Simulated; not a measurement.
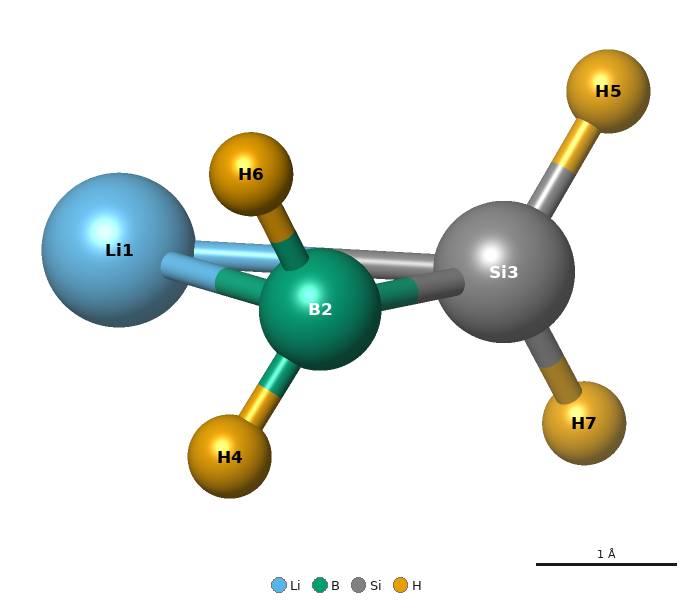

Orthographic view with a scale bar. The geometry was computed by an optimisation with PBE-D4/def2-SVP. No frequency run is at hand to confirm it as a minimum.

Give an XYZ file in the frame of the picture: x to the right, y up, z towards the viewer, origin at the mean of the atomic positions.

```xyz
7
BH4LiSi
Li  -1.82   0.23  -0.64
B   -0.38  -0.19   0.85
Si   0.93   0.07  -0.46
H   -1.03  -1.24   0.85
H    1.68   1.36  -0.69
H   -0.88   0.77   1.43
H    1.50  -1.01  -1.34
```

The calculation behind this (7 atoms in its input) took 28 s (wall time) on 2 threads of Arm Neoverse V1. The host was shared, and the program was a development build.
